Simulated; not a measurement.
Si₂S (slab)

```
Si S
1.0
     3.84753    0.00000    0.00000
    -1.92376    3.33205    0.00000
     0.00000    0.00000   17.47080
Si S
2 1
Direct
  0.33333 0.66667 0.25590
  0.66667 0.33333 0.22895
  0.22222 0.77778 0.43964
```

A point of a scan over the structure, not its minimum; not relaxed (largest force 0.9 eV/Å); PAW files of the earlier set (soft_1); spin-polarised.

Method: DFT PBE+D3(BJ), scalar-relativistic, plane waves, PAW.

Core electrons are frozen (PAW), and the valence fields are smoothed inside the atomic spheres.

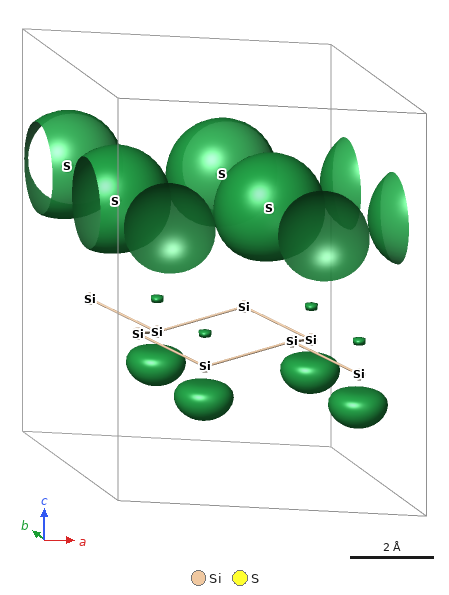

Figure 1. Isosurfaces of the spin density at +0.04 (green) and −0.04 e/Å³ (red), seen slightly off an axis. Sticks mark near contacts.

Question: Where is the spin, and how is it ordered?

Answer: The spin density sits on S: +1.6 μB in one cell of 3 atoms, with smaller moments on other sites: Si (up to +0.09 μB): a single local moment. The cell of the calculation (3 atoms) carries 2.0 μB of net spin moment.

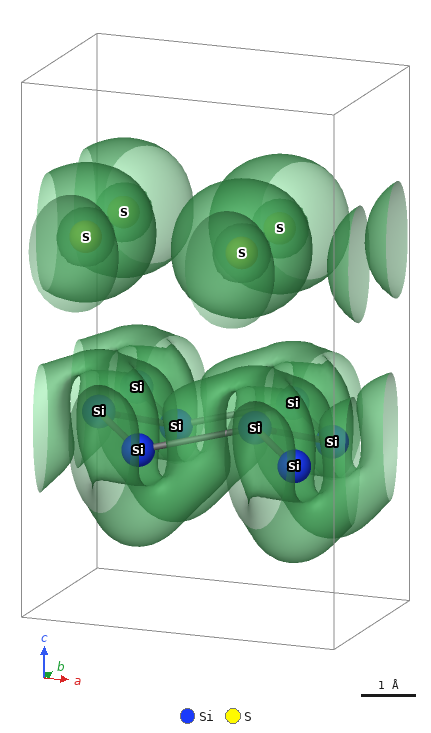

Figure 2. Isosurface of the electron localisation function at 0.7 (green), seen slightly off an axis. Only the valence region is drawn (cores and ρ < 0.01 e/Å³ removed). Sticks mark near contacts.

Question: What do the ELF domains correspond to?

Answer: The surface consists of one region wrapped around S (its valence shell) and sheets that run through the cell in two directions, counted in one cell of 3 atoms. Counts are for one cell; the picture repeats the cell along the surface. Along the contacts the grid gives the following. Si–Si (2.27 Å): the ELF peaks at about 0.95 between the atoms. Si–S (3.29 Å): the ELF peaks at about 0.85 in the valence shell of S, 0.9 Å from its nucleus, and drops to about 0.35 between the two atoms.

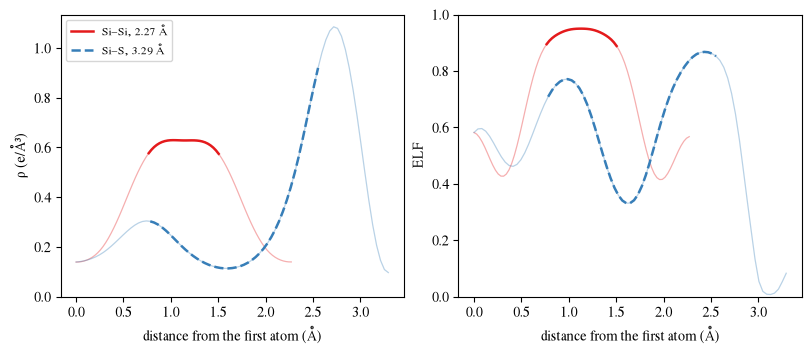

Figure 3. Valence pseudo-density and electron localisation function along straight lines between neighbouring atoms. Thin, pale parts lie inside the atomic spheres.

Question: What can be read from the curves?

Answer: Si–Si (2.27 Å): ρ at the midpoint is about 0.63 e/Å³; the ELF peaks at about 0.95 between the atoms.
Si–S (3.29 Å): ρ is about 0.11 e/Å³ halfway; the ELF peaks at about 0.85 in the valence shell of S, 0.9 Å from its nucleus, and drops to about 0.35 between the two atoms.

Question: Does the calculation give a band gap?

Answer: It is gapless in this calculation (a metal or semimetal).

The PBE+D3(BJ) single point behind this (3 atoms in its input) took 27 s of wall time on one thread of Intel Xeon Platinum 8259CL (Skylake/Cascade Lake), with a peak memory of 0.5 GiB. Launch command: `dft run input.yaml --threads 1 --pin off --max-ram 3072MiB --backend cpu --events-out ev --progress --plain --runs-dir out`. The host was shared, so the time is rough. The program was a development build.
